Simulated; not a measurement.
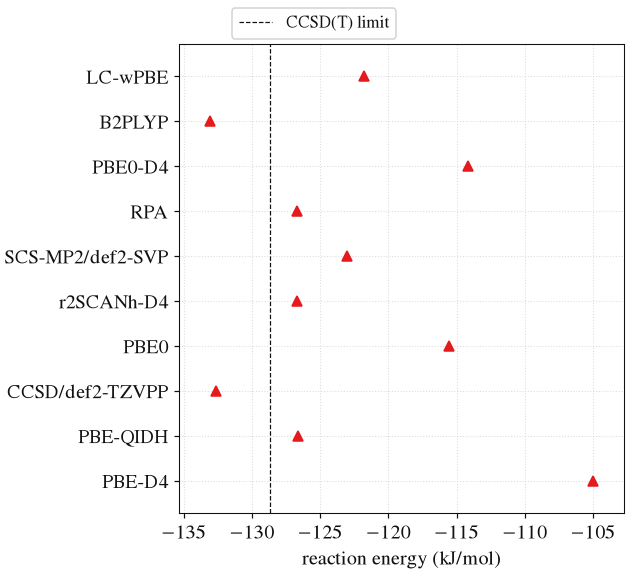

Electronic reaction energy of CH₆BFSSi (C[SiH](F)BS) + B₂H₄O (BBO) → CH₇B₂FOSi (BBO[SiH](C)F) + BH₃S (BS) (SMILES in brackets) at several levels (functionals in def2-TZVPP unless a basis is named), isolated molecules at PBE0-D4 triple-zeta geometries, minima by their frequencies, no zero-point or thermal terms. The line is frozen-core CCSD(T) at the basis limit (MP2 extrapolated from triple and quadruple zeta, plus CCSD(T) less MP2 in a smaller set). B2PLYP, RPA and PBE-QIDH hold a correlation term that converges slowly with the basis, so part of the distance to the limit is basis error. No dispersion term is added to LC-wPBE, B2PLYP, PBE0 and PBE-QIDH. The distance of SCS-MP2/def2-SVP and CCSD/def2-TZVPP to the limit includes basis error.

**What range do the values span, the line included?**

From −133.1 kJ/mol (B2PLYP) to −105.0 kJ/mol (PBE-D4).

**Give the values.**

| level | kJ/mol | less CCSD(T) limit |
| --- | --- | --- |
| LC-wPBE | −121.8 | 6.9 |
| B2PLYP | −133.1 | −4.4 |
| PBE0-D4 | −114.1 | 14.5 |
| RPA | −126.7 | 2.0 |
| SCS-MP2/def2-SVP | −123.0 | 5.7 |
| r2SCANh-D4 | −126.7 | 2.0 |
| PBE0 | −115.5 | 13.1 |
| CCSD/def2-TZVPP | −132.7 | −4.0 |
| PBE-QIDH | −126.7 | 2.0 |
| PBE-D4 | −105.0 | 23.7 |
| CCSD(T) limit | −128.7 | 0.0 |

Note: one conformer of each flexible molecule.
